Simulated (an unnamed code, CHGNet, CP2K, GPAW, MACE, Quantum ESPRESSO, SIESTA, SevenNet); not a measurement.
# 1T-TiS2, 4 layers, V on Ti sites (48 atoms) in Quantum ESPRESSO

Wanted: Quantum ESPRESSO inputs and outputs for 1T-TiS2, 4 layers, V on Ti sites (48 atoms), checked against a plane-wave reference.

Method: the method is named at each step, in Quantum ESPRESSO 7.5.

### Step 1. Set-up

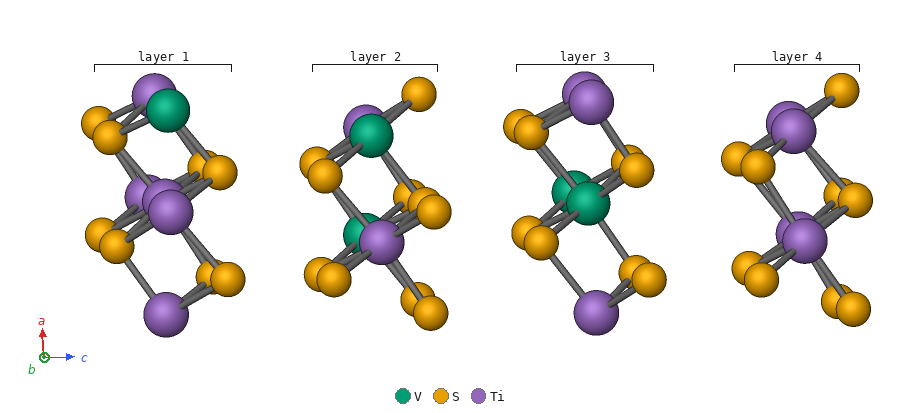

The cell as given, from the side, with the c axis across the page (vanadium teal, sulfur orange, titanium purple). Some periodic images of atoms are drawn too.

The cell holds 48 atoms: 5 V, 32 S and 11 Ti. Its edges and angles: a = 6.820 Å, b = 6.820 Å, c = 36.770 Å, α = 90.0°, β = 90.0°, γ = 120.0°. It derives from TiS2 (1T-TiS2). 4 layers of 1T-TiS2 (a = 3.41 Å), 2 x 2 cells, every second layer slid by 0.667 of a1 + 2 a2; facing planes 3.09, 3.1, 3.14 Å apart; 16 Å of vacuum; 5 of 16 Ti replaced by V at random; displaced by a Gaussian of 0.06 Å. Then every atom was moved at random, 0.03 Å r.m.s. a Cartesian component. Regions: layer 1, 12 atoms (1 V, 8 S and 3 Ti); layer 2, 12 atoms (2 Ti, 8 S and 2 V); layer 3, 12 atoms (2 Ti, 8 S and 2 V); layer 4, 12 atoms (4 Ti and 8 S). Vacuum lies along c.

The yardstick, on the same geometry:

```
method                 : Kohn-Sham DFT, PBE, PAW, plane waves (unnamed code); cutoff 420 eV, Γ point, fermi-dirac smearing of 0.05 eV, spin polarised, started with 5 parallel moments, ending at 6.3 μB in the cell; PAW set soft_2
r.m.s. force component : 0.7217 eV/Å
longest force          : 2.551 eV/Å
SCF cycles             : 26
time                   : 20 s on 8 threads of Arm Neoverse V2, shared host
CPU time               : 2.5 min
```

### Step 2. PBE, sssp-1.3.0-efficiency, 45/360 Ry

Method: Kohn-Sham DFT, PBE, SSSP efficiency 1.3.0 pseudopotentials, plane waves.

The input, pw.in:

```
&control
  calculation = 'scf'
  pseudo_dir = './pseudo'
  outdir = './tmp'
  disk_io = 'none'
  tprnfor = .true.
/
&system
  ibrav = 0
  nat = 48
  ntyp = 3
  ecutwfc = 45
  ecutrho = 360
  nosym = .true.
  occupations = 'smearing'
  smearing = 'fd'
  degauss = 0.003675
  nspin = 2
  starting_magnetization(1) = 0.5
/
&electrons
  conv_thr = 2.4e-07
  electron_maxstep = 100
  mixing_beta = 0.2
  mixing_mode = 'local-TF'
  diagonalization = 'david'
/
ATOMIC_SPECIES
V1 50.941 V.upf
S 32.060 S.upf
Ti 47.867 Ti.upf
CELL_PARAMETERS angstrom
6.82000 0.00000 0.00000
-3.41000 5.90629 0.00000
0.00000 0.00000 36.77000
ATOMIC_POSITIONS crystal
V1 0.96510 0.97966 0.25807
S 0.16054 0.34848 0.29666
S 0.34191 0.17575 0.21680
Ti 0.99916 0.50456 0.25648
S 0.18301 0.85692 0.29887
S 0.32230 0.64465 0.21918
Ti 0.50131 0.99503 0.25569
S 0.65771 0.31915 0.29528
S 0.85166 0.17766 0.21839
Ti 0.51893 0.52862 0.25963
S 0.67060 0.84068 0.29745
S 0.82182 0.66113 0.21820
Ti 0.33565 0.67012 0.42090
S 0.49620 0.99993 0.45628
S 0.65077 0.81597 0.37791
V1 0.33488 0.16925 0.41722
S 0.49314 0.47687 0.45883
S 0.67042 0.31793 0.38076
V1 0.82099 0.63989 0.41786
S 0.02705 0.01872 0.45740
S 0.17684 0.81981 0.38041
Ti 0.82545 0.14731 0.42252
S 0.99921 0.50304 0.45822
S 0.16717 0.33560 0.37934
Ti 0.99246 0.99070 0.58088
S 0.16689 0.33485 0.61941
S 0.33811 0.16526 0.54214
Ti 0.99529 0.49240 0.58473
S 0.16951 0.85301 0.62004
S 0.32874 0.66663 0.54251
V1 0.51243 0.01453 0.58057
S 0.67310 0.35751 0.61766
S 0.82730 0.18551 0.53990
V1 0.49554 0.49305 0.58294
S 0.66842 0.81622 0.61567
S 0.83307 0.66604 0.53947
Ti 0.33018 0.66881 0.74358
S 0.49202 0.01026 0.78426
S 0.68211 0.83770 0.70791
Ti 0.32765 0.17428 0.74742
S 0.50284 0.49884 0.78656
S 0.68357 0.33854 0.70204
Ti 0.83151 0.66083 0.73958
S 0.00681 0.01081 0.77801
S 0.16501 0.83566 0.70598
Ti 0.83050 0.14620 0.74488
S 0.00531 0.50111 0.78062
S 0.18366 0.34948 0.70542
K_POINTS gamma
```

On the command line:

```sh
> OMP_NUM_THREADS=1 mpirun -np 4 pw.x -in pw.in > output.txt
```

Numbers of over 12 decimals in the logs are rounded to 6 here.

Log:

```text
Program PWSCF
     gamma-point specific algorithms are used
     one sub-group per band group will be used
     scalapack distributed-memory algorithm (size of sub-group:  2*  2 procs)
     Parallelization info
     sticks:   dense  smooth     PW     G-vecs:    dense   smooth      PW
     Min        1026     515    127               288122   101930   12736
     Max        1027     518    128               288169   101952   12759
     Sum        4105    2065    511              1152551   407769   50987
     bravais-lattice index     =            0
     lattice parameter (alat)  =      12.8879  a.u.
     unit-cell volume          =    9995.1513 (a.u.)^3
     number of atoms/cell      =           48
     number of atomic types    =            3
     number of electrons       =       389.00
     number of Kohn-Sham states=          234
     kinetic-energy cutoff     =      45.0000  Ry
     charge density cutoff     =     360.0000  Ry
     scf convergence threshold =      2.4E-07
     mixing beta               =       0.2000
     number of iterations used =            8  local-TF  mixing
     Exchange-correlation=  SLA  PW   PBX  PBC
                           (   1   4   3   4   0   0   0)
     crystal axes: (cart. coord. in units of alat)
               a(1) = (   1.000000   0.000000   0.000000 )
               a(2) = (  -0.500000   0.866025   0.000000 )
               a(3) = (   0.000000   0.000000   5.391496 )
     reciprocal axes: (cart. coord. in units 2 pi/alat)
               b(1) = (  1.000000  0.577351 -0.000000 )
               b(2) = (  0.000000  1.154701  0.000000 )
               b(3) = (  0.000000 -0.000000  0.185477 )
     PseudoPot. # 1 for V :
     Pseudo is Ultrasoft + core correction, Zval = 13.0
     PseudoPot. # 2 for S :
     Pseudo is Ultrasoft + core correction, Zval =  6.0
     PseudoPot. # 3 for Ti:
     Pseudo is Ultrasoft + core correction, Zval = 12.0
     atomic species   valence    mass     pseudopotential
     V1               13.00    50.94100     V ( 1.00)
     S                 6.00    32.06000     S ( 1.00)
     Ti               12.00    47.86700     Ti( 1.00)
     Starting magnetic structure
     atomic species   magnetization
     V1              0.500
     S               0.000
     Ti              0.000
     No symmetry found
   Cartesian axes
     number of k points=     1  Fermi-Dirac smearing, width (Ry)=  0.0037
                       cart. coord. in units 2pi/alat
        k(    1) = (   0.0000000   0.0000000   0.0000000), wk =   1.0000000
     Dense  grid:   576276 G-vectors     FFT dimensions: (  80,  80, 432)
     Smooth grid:   203885 G-vectors     FFT dimensions: (  60,  60, 300)
     Check: negative core charge=   -0.000004
     Generating pointlists ...
     new r_m :   0.1362 (alat units)  1.7552 (a.u.) for type    1
     new r_m :   0.1333 (alat units)  1.7179 (a.u.) for type    2
     new r_m :   0.1333 (alat units)  1.7179 (a.u.) for type    3
     Initial potential from superposition of free atoms
     starting charge     377.9922, renormalised to     389.0000
     negative rho (up, down):  1.077E-02 9.138E-03
     Starting wfcs are  288 randomized atomic wfcs
     Self-consistent Calculation
     iteration #  1     ecut=    45.00 Ry     beta= 0.20
     negative rho (up, down):  1.515E-01 1.498E-01
     total energy              =   -2886.34727167 Ry
     estimated scf accuracy    <   14397.81015036 Ry
     total magnetization       =     0.69 Bohr mag/cell
     absolute magnetization    =     2.37 Bohr mag/cell
     iteration #  2     ecut=    45.00 Ry     beta= 0.20
     negative rho (up, down):  5.673E-01 5.664E-01
     total energy              =   -2748.51441140 Ry
     estimated scf accuracy    <    8147.53635542 Ry
     total magnetization       =     0.57 Bohr mag/cell
     absolute magnetization    =     2.07 Bohr mag/cell
     iteration #  3     ecut=    45.00 Ry     beta= 0.20
[...]
total energy              =   -2816.37410188 Ry
     estimated scf accuracy    <     350.74396708 Ry
     total magnetization       =     4.51 Bohr mag/cell
     absolute magnetization    =     5.95 Bohr mag/cell
[...]
c_bands:  1 eigenvalues not converged
[...]
total energy              =   -2810.91966707 Ry
[...]
iteration # 50     ecut=    45.00 Ry     beta= 0.20
[...]
total energy              =   -2810.91966715 Ry
     estimated scf accuracy    <       0.00000025 Ry
     total magnetization       =     6.25 Bohr mag/cell
     absolute magnetization    =    13.81 Bohr mag/cell
     iteration # 51     ecut=    45.00 Ry     beta= 0.20
     negative rho (up, down):  5.574E-03 1.511E-02
     Magnetic moment per site  (integrated on atomic sphere of radius R)
     atom   1 (R=0.136)  charge= 10.4262  magn=  1.2044
     atom   2 (R=0.133)  charge=  3.5046  magn= -0.1043
     atom   3 (R=0.133)  charge=  3.4642  magn= -0.1465
[...]
atom  47 (R=0.133)  charge=  3.5547  magn=  0.0070
     atom  48 (R=0.133)  charge=  3.5466  magn=  0.0076
     End of self-consistent calculation
 ------ SPIN UP ------------
          k = 0.0000 0.0000 0.0000 ( 25494 PWs)   bands (ev):
   -62.5801 -62.5335 -62.5324 -62.5276 -62.4954 -55.1135 -55.0550 -54.9998
   -54.9911 -54.9908 -54.9774 -54.9514 -54.9293 -54.8779 -54.8667 -54.8346
   -36.4656 -36.4278 -36.4265 -36.4167 -36.4058 -36.3900 -36.3756 -36.3646
[...]
4.2525   4.3816
 ------ SPIN DOWN ----------
          k = 0.0000 0.0000 0.0000 ( 25494 PWs)   bands (ev):
[...]
4.1453   4.2174   4.2499   4.2839   4.3228   4.3241   4.3424   4.3937
     4.4081   4.4577   4.4585   4.4684   4.4984   4.5340   4.5377   4.5702
     4.6184   4.6314
     the Fermi energy is     2.5918 ev
!    total energy              =   -2810.91966721 Ry
     estimated scf accuracy    <       0.00000011 Ry
     smearing contrib. (-TS)   =      -0.01913102 Ry
     internal energy E=F+TS    =   -2810.90053619 Ry
     The total energy is F=E-TS. E is the sum of the following terms:
     one-electron contribution =  -21992.81851727 Ry
     hartree contribution      =   11054.27207530 Ry
     xc contribution           =    -566.72769847 Ry
     ewald contribution        =    8694.37360425 Ry
     total magnetization       =     6.25 Bohr mag/cell
     absolute magnetization    =    13.81 Bohr mag/cell
     convergence has been achieved in  51 iterations
     negative rho (up, down):  5.574E-03 1.511E-02
     Forces acting on atoms (cartesian axes, Ry/au):
     atom    1 type  1   force =     0.00438527   -0.02128776   -0.00142212
     atom    2 type  2   force =    -0.00483091   -0.00342283   -0.03473849
     atom    3 type  2   force =     0.02519039   -0.02044393    0.03005445
[...]
atom   47 type  2   force =     0.00655755    0.04935242    0.00737667
     atom   48 type  2   force =     0.01945829    0.01382271    0.01963590
     Total force =     0.336980     Total SCF correction =     0.000839
     Message from routine punch:
     Nothing written, as per user request (disk_io='none')
```

Banners, paths, timers and routine set-up lines are dropped from the logs unmarked, and long logs keep their key lines alone; longer cuts are marked.

Against the reference:

- r.m.s. force component: 0.722 eV/Å
- r.m.s. difference of force components: 6.179 meV/Å
- longest difference of force vectors: 31.45 meV/Å
- force difference over r.m.s. force: 0.8562 %
- slope of forces against the reference's: 1
- correlation of force components: 1

Length of the force difference by element (eV/Å):

| element | atoms | mean | most |
| --- | --- | --- | --- |
| S | 32 | 0.0079 | 0.015 |
| Ti | 11 | 0.0077 | 0.021 |
| V | 5 | 0.019 | 0.032 |

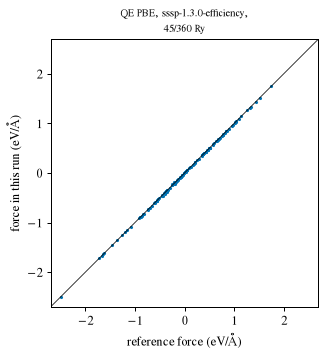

Force components against those of the reference; the line marks equality.

Local excerpt of 13 atoms (numbers count through the whole input) about V19, one of the 5 V atoms; x, y, z are measured from there.

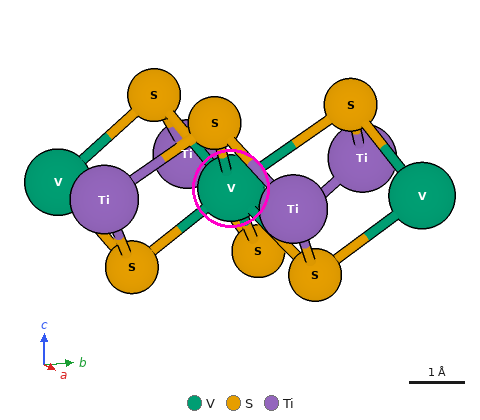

The atoms of the table, within 3.6 Å (arrows a, b, c point along x, y, z); some may hide others; the central atom is ringed.

| atom | x | y | z | distance (Å) | bonds | moment (μB) | Fx | Fy | Fz (eV/Å) |
| --- | --- | --- | --- | --- | --- | --- | --- | --- | --- |
| V19 | 0.00 | 0.00 | 0.00 | 0.00 | 6 | 1.26 | -0.38 | -1.25 | -0.35 |
| S18 | 0.07 | -1.90 | -1.36 | 2.34 | 3 | -0.13 | -0.05 | 1.31 | 0.51 |
| S23 | 1.68 | -0.81 | 1.48 | 2.38 | 3 | -0.09 | -0.23 | -0.01 | -0.46 |
| S17 | -1.68 | -0.96 | 1.51 | 2.45 | 3 | -0.15 | 0.75 | 0.06 | -0.75 |
| S21 | 1.81 | 1.06 | -1.38 | 2.51 | 3 | -0.10 | -0.44 | 0.05 | 1.04 |
| S15 | -1.76 | 1.04 | -1.47 | 2.52 | 3 | -0.14 | 0.41 | 0.46 | 1.51 |
| S20 | 0.11 | 2.24 | 1.45 | 2.67 | 3 | -0.11 | -0.07 | -0.25 | -0.53 |
| V16 | -1.71 | -2.78 | -0.02 | 3.26 | 6 | 1.17 | -1.72 | 1.03 | -0.71 |
| Ti22 | 1.71 | -2.91 | 0.17 | 3.38 | 6 | 0.17 | 0.47 | -0.51 | -0.15 |
| Ti13 | 3.41 | 0.18 | 0.11 | 3.41 | 6 | 0.19 | -0.22 | 0.43 | -0.19 |
| Ti13 | -3.41 | 0.18 | 0.11 | 3.42 | 6 | 0.19 | -0.22 | 0.43 | -0.19 |
| Ti22 | -1.70 | 3.00 | 0.17 | 3.45 | 6 | 0.17 | 0.47 | -0.51 | -0.15 |
| V16 | 1.70 | 3.13 | -0.02 | 3.56 | 6 | 1.17 | -1.72 | 1.03 | -0.71 |

Forces lie 0.86 % from the reference's.

### Step 3. Summary of results

```
force difference from the reference : QE PBE, sssp-1.3.0-efficiency, 45/360 Ry, 0.86 %
```

In words: PBE on plane waves or a grid with other potentials, cutoffs or grids differs from the reference by 0.86 % (QE PBE, sssp-1.3.0-efficiency, 45/360 Ry) of the r.m.s. force; this holds the reference's own error, so differences of a few per cent don't tell which side is nearer the exact PBE result (QE's 45 Ry are 612 eV, against the reference's 420 eV). In the spin-polarised runs the search for a state of lower energy was switched off. The run was spin polarised, started with 5 parallel moments, ending at 6.3 μB in the cell; that starting order needn't be the real material's, and it bears on forces, charges and levels. The cell is under 6 Å thick along two periodic directions, so every atom has periodic images of itself close by, which move with it and show among its neighbours and in g(r). Without a Hubbard term or exact exchange, open shells on V are likely too delocalised. The electronic-structure runs sample only Γ, in a cell whose shortest periodic width is 6 Å, which is coarse for a cell with partly filled levels.

[Also dropped from logs without a mark: logging warnings of Python, and SIESTA's first energy breakdown and zero terms.]

[Logs are printed without paths, hosts, clocks, repeated set-up lines and the standing remarks that a program may print on its own settings, such as how far it seeks lower states.]

[Hosts, paths, dates, database ids (printed as entryN), source tags and the programs' standing remarks are cut or masked in the printed files.]
